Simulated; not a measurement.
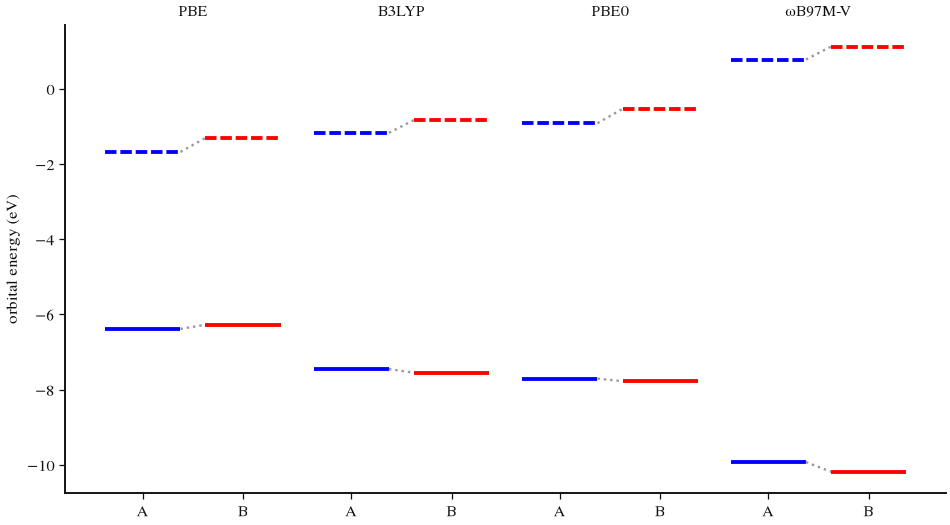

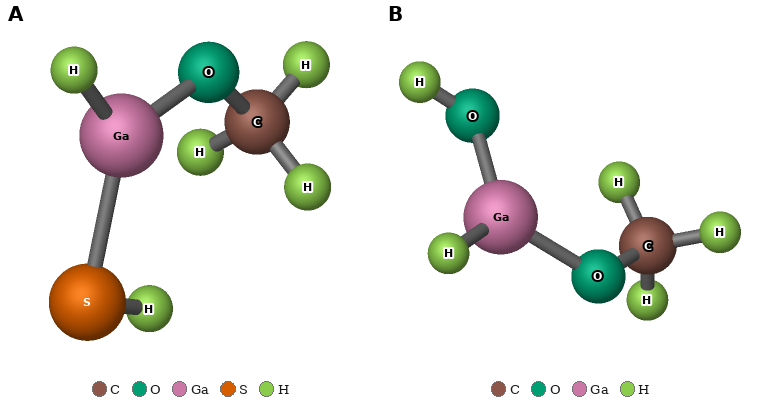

One change: A, CH₅GaOS (SMILES C[O][GaH][SH]), becomes B, CH₅GaO₂ (SMILES C[O][GaH][OH]). SH on Ga is replaced by OH. HOMO (solid) and LUMO (dashed) computed in def2-TZVPP at PBE0-D4/def2-TZVP geometries, both minima by their frequencies, gas phase. Empty levels above zero depend strongly on the basis.

Question: What does the change do to HOMO and LUMO?

Answer: PBE: the HOMO rises by 0.11 eV, the LUMO rises by 0.37 eV, and the separation goes from 4.71 to 4.97 eV. B3LYP: the HOMO falls by 0.10 eV, the LUMO rises by 0.34 eV, and the separation goes from 6.28 to 6.72 eV. PBE0: the HOMO falls by 0.07 eV, the LUMO rises by 0.38 eV, and the separation goes from 6.79 to 7.24 eV. ωB97M-V: the HOMO falls by 0.26 eV, the LUMO rises by 0.34 eV, and the separation goes from 10.71 to 11.31 eV.

Question: Do the functionals agree on the effect?

Answer: Not on every direction; the HOMO shift lies between −0.26 and 0.11 eV and the LUMO shift between 0.34 and 0.38 eV, while the separations themselves differ by up to 6.3 eV between functionals.

Caveats: one conformer of each flexible molecule.
